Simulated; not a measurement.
```sh
dft run in.yaml --threads 2 --pin off --events-out ev --progress --plain --max-ram 4352MiB
```

```yaml
crystal:
  periodic: [false, false, false]
  atoms:
    - {symbol: C, position_ang: [0.492680, -0.782594, 0.124276]}
    - {symbol: Si, position_ang: [0.658434, -0.390124, 1.707222]}
    - {symbol: F, position_ang: [-1.011521, 1.461751, -0.596240]}
    - {symbol: H, position_ang: [-0.483559, 0.743540, -0.179929]}
    - {symbol: H, position_ang: [0.434190, -1.119762, -0.901220]}
basis:
  gaussian: {orbitals: "def2-TZVPPD.json"}
total_charge: -1
hamiltonian: {xc: pbe0, dispersion: d4}
output: {orbitals: {seedname: orbitals}}
```

What structure does this define?

It has 5 atoms: 1 carbon, 2 hydrogen, 1 fluorine and 1 silicon (CH2FSi(-)). Judged by distances it falls into 2 fragments: CHSi, HF. The point group is Cs. All atoms lie on one plane. Coordination: 1 C linear.

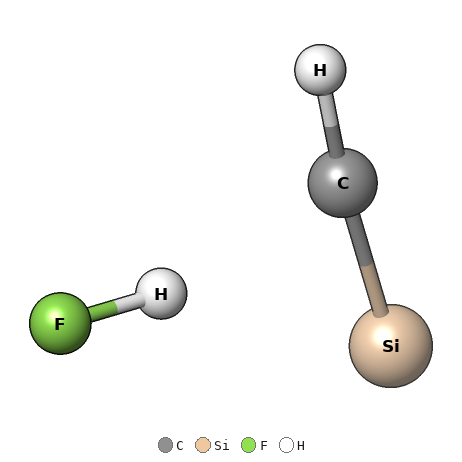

Cost: the PBE0-D4/def2-TZVPPD run behind this (5 atoms in its input) took 1.6 s of wall time on 2 threads of Arm Neoverse V2. The host was shared with other jobs. The program was a development build.
